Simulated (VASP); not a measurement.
# Band edges against the vacuum: CdTe(110), part 3 of 3

Where do the bulk band edges lie against the vacuum outside CdTe(110)?

VASP 6.6.1; PBEsol; plane waves and PAW (Cd, Te).

So far, gap on the k-mesh (eV): step 3 (band edges of the bulk) 0.659.

## Step 5: Vacuum level and density of states

A static run writes the electrostatic potential without exchange and correlation (LVHAR), which is flat in the vacuum and gives the level to count from. The dipole correction cancels the field that unlike faces would set up across the vacuum.

INCAR reads:

```
SYSTEM = CdTe
PREC = Normal
ENCUT = 320
EDIFF = 1E-06
NELM = 120
ISMEAR = 0
SIGMA = 0.03
LREAL = Auto
ALGO = Fast
GGA = PS
NBANDS = 100
LORBIT = 11
LWAVE = .FALSE.
LCHARG = .TRUE.
KPAR = 2
LASPH = .TRUE.
IDIPOL = 3
LDIPOL = .TRUE.
DIPOL = 0.5 0.5 0.5
LVHAR = .TRUE.
LVACPOTAV = .TRUE.
NEDOS = 1500
```

POSCAR reads:

```
CdTe
1.0
    4.5820519421      0.0000000000      0.0000000000
    0.0000000000      6.4800000000      0.0000000000
    0.0000000000      0.0000000000     34.3282077684
Cd Te
9 9
Direct
    0.0000000000      0.0550091479      0.2480291294
    0.5000000000      0.4783232439      0.2946706710
    0.0000000000      0.9918727778      0.3661950273
    0.5000000000      0.4950040781      0.4320873700
    0.0000000000      0.9986296275      0.5000000000
    0.5000000000      0.4950040781      0.5679126300
    0.0000000000      0.9918727778      0.6338049727
    0.5000000000      0.4783232439      0.7053293290
    0.0000000000      0.0550091479      0.7519708706
    0.0000000000      0.7321606101      0.3000935315
    0.5000000000      0.2572435096      0.2248645120
    0.0000000000      0.7468593170      0.4332716017
    0.5000000000      0.2444445992      0.3648027055
    0.0000000000      0.7468593170      0.5667283983
    0.5000000000      0.2495358052      0.5000000000
    0.0000000000      0.7321606101      0.6999064685
    0.5000000000      0.2444445992      0.6351972945
    0.5000000000      0.2572435096      0.7751354880
```

KPOINTS reads:

```
Automatic mesh
0
Gamma
5 4 1
0 0 0
```

KPOINTS_OPT reads:

```
Line mode
14
Line-mode
Reciprocal
  0.00000000   0.00000000   0.00000000 GAMMA
  0.50000000   0.00000000   0.00000000 X

  0.50000000   0.00000000   0.00000000 X
  0.50000000   0.50000000   0.00000000 S

  0.50000000   0.50000000   0.00000000 S
  0.00000000   0.50000000   0.00000000 Y

  0.00000000   0.50000000   0.00000000 Y
  0.00000000   0.00000000   0.00000000 GAMMA

  0.00000000   0.00000000   0.00000000 GAMMA
  0.50000000   0.50000000   0.00000000 S
```

The projector-augmented-wave data sets are Cd and Te (PBE family, release 64).

On the command line:

```sh
$ mpirun -np 4 vasp_std
```

The log of the run:

```text
[banner, memory and clock lines left out]
running    4 mpi-ranks, on    1 nodes
 distrk:  each k-point on    2 cores,    2 groups
 distr:  one band on    1 cores,    2 groups

 POSCAR found type information on POSCAR CdTe
 POSCAR found :  2 types and      18 ions
 [... a notice as in an earlier step ...]

 LDA part: xc-table for (Slater+PW92), standard interpolation
 POSCAR, INCAR and KPOINTS ok, starting setup
 FFT: planning ... GRIDC
 FFT: planning ... GRID_SOFT
 FFT: planning ... GRID
 WAVECAR not read
 entering main loop
       N       E                     dE             d eps       ncg     rms          rms(c)
DAV:   1     0.927168765851E+03    0.92717E+03   -0.51614E+04  1848   0.899E+02
DAV:   2     0.170725931652E+02   -0.91010E+03   -0.88370E+03  2128   0.257E+02
DAV:   3    -0.489591067392E+02   -0.66032E+02   -0.65496E+02  2036   0.696E+01
DAV:   4    -0.508761080689E+02   -0.19170E+01   -0.19130E+01  2224   0.107E+01
DAV:   5    -0.509257556957E+02   -0.49648E-01   -0.49628E-01  2152   0.185E+00    0.165E+01
RMM:   6    -0.485977306492E+02    0.23280E+01   -0.55118E+00  1809   0.691E+00    0.132E+01
RMM:   7    -0.484171423116E+02    0.18059E+00   -0.22965E+00  1869   0.278E+00    0.350E+00
RMM:   8    -0.483907671690E+02    0.26375E-01   -0.15264E-01  1974   0.129E+00    0.105E+00
RMM:   9    -0.483848877306E+02    0.58794E-02   -0.38705E-02  1998   0.441E-01    0.473E-01
RMM:  10    -0.483857531945E+02   -0.86546E-03   -0.68116E-03  2158   0.192E-01    0.138E-01
RMM:  11    -0.483859888160E+02   -0.23562E-03   -0.11788E-03  2131   0.822E-02    0.101E-01
RMM:  12    -0.483860241861E+02   -0.35370E-04   -0.32491E-04  2103   0.482E-02    0.431E-02
RMM:  13    -0.483861154369E+02   -0.91251E-04   -0.14755E-04  2069   0.258E-02    0.200E-02
RMM:  14    -0.483861104103E+02    0.50266E-05   -0.33672E-05  1989   0.141E-02    0.149E-02
RMM:  15    -0.483861213283E+02   -0.10918E-04   -0.10311E-05  1747   0.755E-03    0.154E-02
RMM:  16    -0.483861270967E+02   -0.57684E-05   -0.22166E-06  1470   0.359E-03    0.130E-02
RMM:  17    -0.483861533035E+02   -0.26207E-04   -0.72071E-06  1716   0.453E-03    0.128E-02
RMM:  18    -0.483861604465E+02   -0.71430E-05   -0.17899E-06  1471   0.274E-03    0.136E-02
RMM:  19    -0.483861603287E+02    0.11778E-06   -0.50341E-07   843   0.127E-03
|                                                                             |
|           W    W    AA    RRRRR   N    N  II  N    N   GGGG   !!!           |
|           W    W   A  A   R    R  NN   N  II  NN   N  G    G  !!!           |
|           W    W  A    A  R    R  N N  N  II  N N  N  G       !!!           |
|           W WW W  AAAAAA  RRRRR   N  N N  II  N  N N  G  GGG   !            |
|           WW  WW  A    A  R   R   N   NN  II  N   NN  G    G                |
|           W    W  A    A  R    R  N    N  II  N    N   GGGG   !!!           |
|                                                                             |
|     Did not find any points to average over, which means that no vacuum     |
|     field-free region was found. Please increase the size of  your cell     |
|     in the dimension of the dipole correction to obtain accurate            |
|     workfunction values.                                                    |
|                                                                             |

   1 F= -.48386160E+02 E0= -.48386160E+02  d E =-.390764E-12
 Start KPOINTS_OPT (optional k-point list driver)
k-point batch [1-9\70]
       N       E                     dE             ncg
DAV:   1    -0.160453948500E+04   -0.75019E+04     1880
DAV:   2    -0.968211248518E+04   -0.80776E+04     2096
DAV:   3    -0.102556092236E+05   -0.57350E+03     2064
DAV:   4    -0.102727247923E+05   -0.17116E+02     2192
DAV:   5    -0.102732083020E+05   -0.48351E+00     2172
DAV:   6    -0.102732236048E+05   -0.15303E-01     2256
DAV:   7    -0.102732241916E+05   -0.58677E-03     2212
DAV:   8    -0.102732242176E+05   -0.26022E-04     2152
DAV:   9    -0.102732242186E+05   -0.10456E-05     1364
DAV:  10    -0.102732242187E+05   -0.87721E-07     1192
[...]
k-point batch [64-70\70]
       N       E                     dE             ncg
DAV:   1     0.105832885668E+04   -0.21770E+05     1480
DAV:   2    -0.513264965840E+04   -0.61910E+04     1612
DAV:   3    -0.554512891511E+04   -0.41248E+03     1584
DAV:   4    -0.555644955595E+04   -0.11321E+02     1760
DAV:   5    -0.555673064426E+04   -0.28109E+00     1640
DAV:   6    -0.555674187723E+04   -0.11233E-01     1792
DAV:   7    -0.555674225455E+04   -0.37732E-03     1672
DAV:   8    -0.555674227196E+04   -0.17411E-04     1608
DAV:   9    -0.555674227287E+04   -0.90948E-06     1152
```

The job ended after 3.9 min (4 MPI ranks of AMD EPYC 9R45, shared host; peak memory 1.6 GiB).

OUTCAR, selected parts (step 5):

```text
   NELECT =     162.0000    total number of electrons

 E-fermi :  -0.6073

 k-point     1 :       0.0000    0.0000    0.0000
  band No.  band energies     occupation
    ...
     77      -0.9864      2.00000
     78      -0.9522      2.00000
     79      -0.8760      2.00000
     80      -0.8105      2.00000
     81      -0.7464      2.00000
     82       0.2502      0.00000
     83       0.8804      0.00000
     84       1.3701      0.00000
     85       1.7136      0.00000
     86       1.7791      0.00000
    ...

  Total       -0.6331083     -0.4495256     -0.4554998      0.0000000      0.0000000      0.0000000
  in kB       -0.9951818     -0.7066086     -0.7159993      0.0000000      0.0000000      0.0000000
  external PRESSURE =      -0.8059299 kB  Pullay stress =       0.0000000 kB

 POSITION                                       TOTAL-FORCE (eV/Angst)
 -----------------------------------------------------------------------------------
      0.00000      0.35646      8.51440        -0.000000      0.025749      0.005767
      2.29103      3.09953     10.11552         0.000000     -0.003643     -0.006293
      0.00000      6.42734     12.57082         0.000000     -0.001602      0.011668
      2.29103      3.20763     14.83279         0.000000     -0.007040      0.002587
      0.00000      6.47112     17.16410        -0.000000     -0.003316     -0.000000
      2.29103      3.20763     19.49542         0.000000     -0.007040     -0.002587
      0.00000      6.42734     21.75739         0.000000     -0.001602     -0.011668
      2.29103      3.09953     24.21269         0.000000     -0.003643      0.006293
      0.00000      0.35646     25.81381        -0.000000      0.025749     -0.005767
      0.00000      4.74440     10.30167        -0.000000     -0.017459      0.015155
      2.29103      1.66694      7.71920        -0.000000      0.004941     -0.014171
      0.00000      4.83965     14.87344        -0.000000     -0.014105      0.019564
      2.29103      1.58400     12.52302        -0.000000      0.017184     -0.008323
      0.00000      4.83965     19.45477        -0.000000     -0.014105     -0.019564
      2.29103      1.61699     17.16410        -0.000000     -0.004734     -0.000000
      0.00000      4.74440     24.02653        -0.000000     -0.017459     -0.015155
      2.29103      1.58400     21.80518        -0.000000      0.017184      0.008323
      2.29103      1.66694     26.60901        -0.000000      0.004941      0.014171
 -----------------------------------------------------------------------------------
    total drift:                               -0.000000      0.090848     -0.000054

  FREE ENERGIE OF THE ION-ELECTRON SYSTEM (eV)
  ---------------------------------------------------
  free  energy   TOTEN  =       -48.3861603287 eV

  energy  without entropy=      -48.3861603287  energy(sigma->0) =      -48.38616033

 vacuum level on the upper side and lower side of the slab         4.442         4.442

[... 8 parts as in an earlier step ...]

[... 10 further parts left out ...]
```

Numbers from this step:

- electronic steps: 19
- Fermi energy: -0.6073 eV
- least gap on mesh and path: 0.9966 eV
- least direct gap on mesh and path: 0.9966 eV
- vacuum levels: 4.457, 4.457 eV
- ionisation potentials of the upper and lower face: 5.204, 5.204 eV
- electron affinities of the upper and lower face: 4.207, 4.207 eV

Electronic bands along the path, in eV, zero at the valence-band top; v1 is the highest filled band, c1 the lowest empty one:

| point | v4 | v3 | v2 | v1 | c1 | c2 | c3 | c4 |
| --- | --- | --- | --- | --- | --- | --- | --- | --- |
| Γ | -0.21 | -0.13 | -0.06 | 0.00 | 1.00 | 1.63 | 2.12 | 2.46 |
| X | -1.28 | -1.01 | -0.98 | -0.85 | 2.10 | 2.16 | 2.61 | 2.73 |
| S | -0.92 | -0.91 | -0.71 | -0.69 | 1.85 | 1.99 | 2.30 | 2.73 |
| Y | -0.73 | -0.71 | -0.67 | -0.66 | 1.82 | 1.85 | 2.09 | 2.09 |
| Γ | -0.21 | -0.13 | -0.06 | 0.00 | 1.00 | 1.63 | 2.12 | 2.46 |
| S | -0.92 | -0.91 | -0.71 | -0.69 | 1.85 | 1.99 | 2.30 | 2.73 |

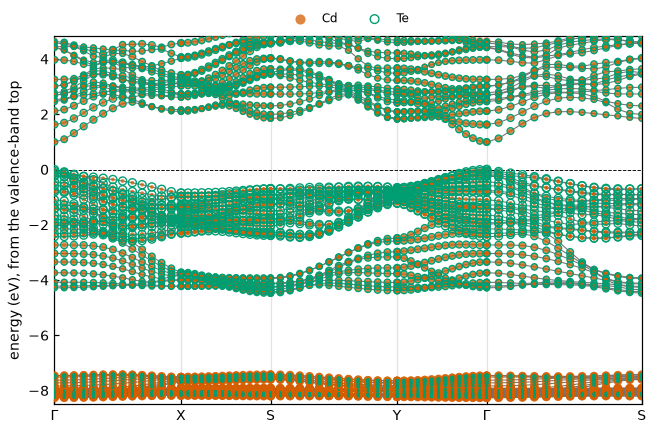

Electronic bands along the path; dots are coloured as in the legend, and their area grows with the weight.

The planar average of the electrostatic potential oscillates, so the rows of the table below give means over windows of 2.29 Å about each position, cut where the curve ends. Its maxima inside the range that stand out by 2 % of the span (Å: eV): 8.9: 0.654, 11.4: 1.78, 13.7: 1.78, 16.0: 1.79, 18.3: 1.79, 20.6: 1.78, 22.9: 1.78, 25.4: 0.654. Its minima: 7.8: -5.07, 10.3: -6.39, 12.6: -6.19, 14.9: -6.27, 17.2: -6.25, 19.5: -6.27, 21.7: -6.19, 24.0: -6.39, 26.5: -5.07.

Zero at the Fermi level. Planar average of the electrostatic potential against height; means over each step:

| height (Å) | planar average of the electrostatic potential (eV) |
| --- | --- |
| 1.15 | 5.06 |
| 3.44 | 5.06 |
| 5.72 | 4.68 |
| 8.02 | -1.82 |
| 10.30 | -2.64 |
| 12.59 | -2.30 |
| 14.88 | -2.32 |
| 17.18 | -2.31 |
| 19.46 | -2.32 |
| 21.75 | -2.30 |
| 24.04 | -2.65 |
| 26.34 | -1.80 |
| 28.62 | 4.70 |
| 30.91 | 5.06 |
| 33.21 | 5.06 |

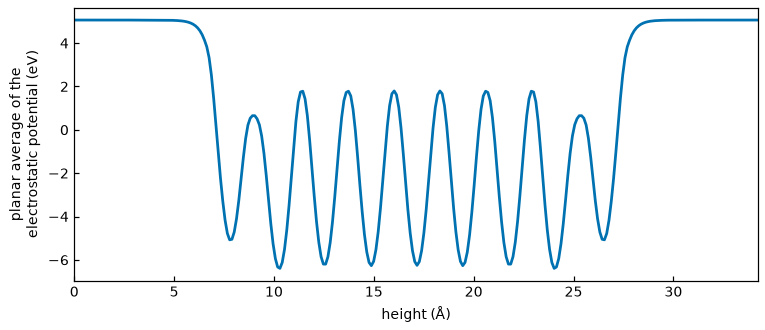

Planar average of the electrostatic potential, plotted against height.

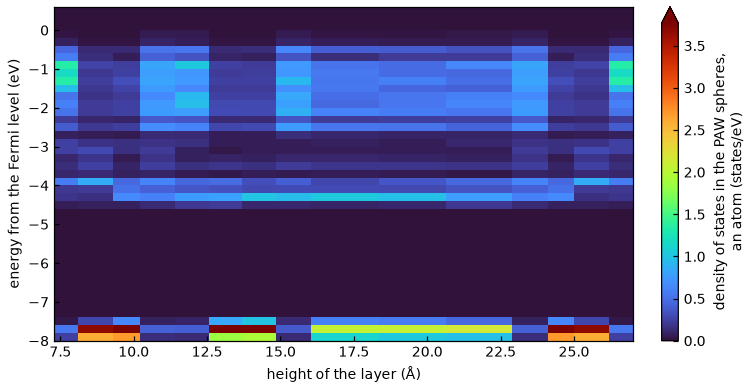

Density of states in the PAW spheres, an atom over height of the layer and energy from the Fermi level.

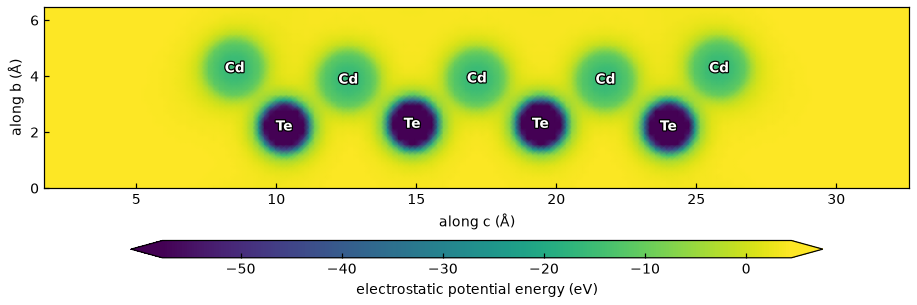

Electrostatic potential energy in the cb plane at fractional x = 0.000, with atoms of Cd and Te within 0.2 Å of it. With pseudopotentials it is smooth inside the atoms' cores, unlike the true potential. The map starts off the cell's origin, so that atoms lie inside it. The far vacuum is left out of the map.

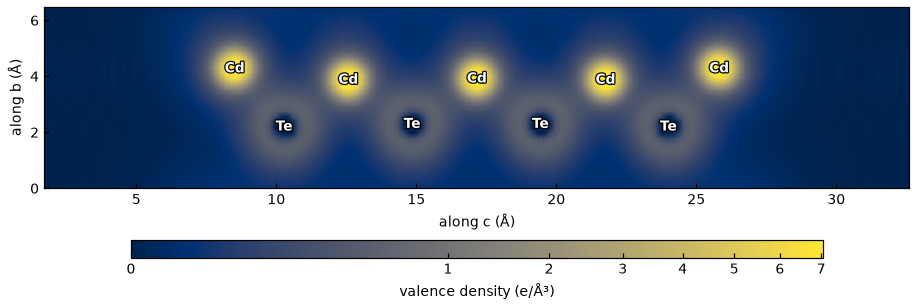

Valence density in the cb plane at fractional x = 0.000, with atoms of Cd and Te within 0.2 Å of it. It is the smooth field of the valence electrons, not physical close to the nuclei. The map starts off the cell's origin, so that atoms lie inside it. The colour scale is stretched toward low values. The far vacuum is left out of the map.

The map of layer states is cut here 0.5 eV above the Fermi level, so it leaves out the states above that.

The vacuum level lies 5.20 eV above the highest filled level at the upper face; both faces agree, as the slab has next to no dipole.

The program found no field-free point at its default tolerance, and its printed vacuum level lies off the flat part of the planar average, by -0.02 eV at the upper face; the levels here are read from the flat part.

## Step 6: Lining up bulk and slab

This step: band edges against the vacuum, PBEsol; plane waves and PAW (VASP 6.6.1).

This step runs nothing: it gathers the runs above.

Numbers from this step:

```
ionisation energy       : 5.184 eV
offset spread           : 0.007000 eV
bulk gap                : 0.6587 eV
slab gap                : 0.9966 eV
electron affinity       : 4.526 eV
buckling                : 0.7952 Å
tilt                    : 31.25 degree
surface energy, relaxed : 0.2780 J/m²
```

The averaged core potentials of the four middle atoms lie -2.944 eV from those of the bulk run. The bulk valence top (2.217 eV), moved by that offset, is taken from the upper vacuum level (4.457 eV).

## Step 7: Summary of results

* ionisation energy: 5.18 eV
* electron affinity: 4.53 eV
* buckling: 0.795 Å
* surface energy, relaxed: 0.278 J/m²

**Reading.** The bulk valence-band top lies 5.18 eV below the vacuum of CdTe(110), and the conduction-band bottom 4.53 eV. The top layer buckles by 0.80 Å, a tilt of 31°, with Te outermost, as the anion takes the dangling-bond electrons and the cation flattens towards sp². The surface costs 0.28 J/m². The slab's least gap is 1.00 eV, against 0.66 eV in the bulk. Confinement widens it, surface states can narrow it, and the two gaps need not lie at the same wave vector; the faces' own affinities count to the slab's lowest empty state. The offsets of the four middle atoms spread by 0.01 eV; a shift common to all four would not show in it. One thickness was run. Semilocal band edges put the valence top too high and the gap too small. Spin-orbit coupling, left out here, would raise the valence top further.

[Lines on the potential files, build, host, timing and source positions are cut from VASP's logs without a mark.]

[Logs are printed without paths, hosts, clocks, repeated set-up lines and the standing remarks that a program may print on its own settings, such as how far it seeks lower states.]

[Hosts, paths, dates, database ids (printed as entryN), source tags and the programs' standing remarks are cut or masked in the printed files.]

[Runs that stopped without an error message from VASP are left out.]

[In band tables of VASP the shares of atoms and orbitals are scaled to a sum of 1 inside the atoms' spheres.]
